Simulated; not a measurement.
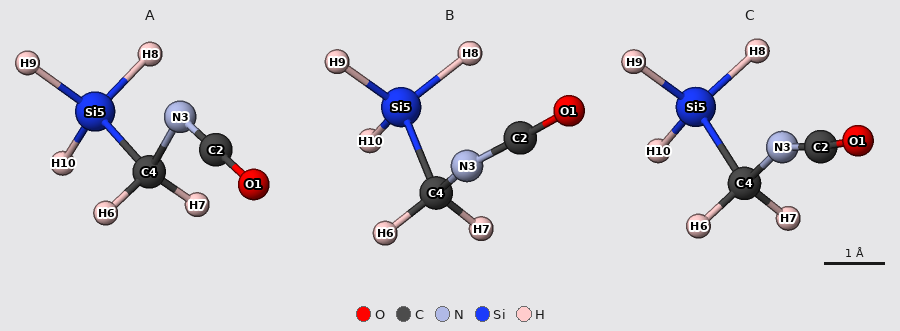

3 geometries from one relaxation of C₂H₅NOSi, in shuffled order. Style: ball-and-stick. Shown from a free direction.

The run was meant to prepare an end point of a later path (torsion) calculation, from a guessed geometry; whether the relaxed structure still is that end point isn't judged here.

Method: RKS CAM-B3LYP/def2-SVP. Set-up: no spin polarisation; force threshold 0.015 eV/Å; at most 40 steps.

Question: Order the frames from highest to lowest energy.

Answer: A, C, B. They are steps 0, 7, 31, at +63.6 kJ/mol, +1.90 kJ/mol relative to the last. O1 moves most after the best rigid fit: 1.28 Å. By element the largest moves are O 1.28 Å, N 0.86 Å, H 0.62 Å, C 0.42 Å, Si 0.16 Å. Near-neighbour distances that change, for instance: N3–C4 1.551 → 1.429 Å, C4–Si5 1.825 → 1.903 Å, C4–H7 1.067 → 1.104 Å, C2–N3 1.161 → 1.193 Å. Among the angles between lasting bonds that change: C2–N3–C4 114.4° → 149.7°, H6–C4–H7 111.0° → 106.2°, N3–C4–H6 104.4° → 109.1°. Among other motions, groups turn about N3–C4 by about 100°. After 27 accepted moves (31 points after the start) the energy has fallen by 63.6 kJ/mol. Largest force component: 6.6 eV/Å at the start, 0.013 eV/Å at the end. The line search rejected the trial steps at points 8, 10, 13, 18 of the run, counted from 0. The forces were under the threshold at step 9 (counted from 0), but the run went on from there.

Run time: the CAM-B3LYP/def2-SVP relaxation behind this (10 atoms in its input) took 1.8 min of wall time on 2 threads of Intel Xeon Platinum 8259CL (Skylake/Cascade Lake), with a peak memory of 0.26 GiB. Command: `dft run input.yaml --threads 2 --pin off --max-ram 3072MiB --backend cpu --events-out ev --progress --plain --runs-dir out`. The host was shared, and the program was a development build.
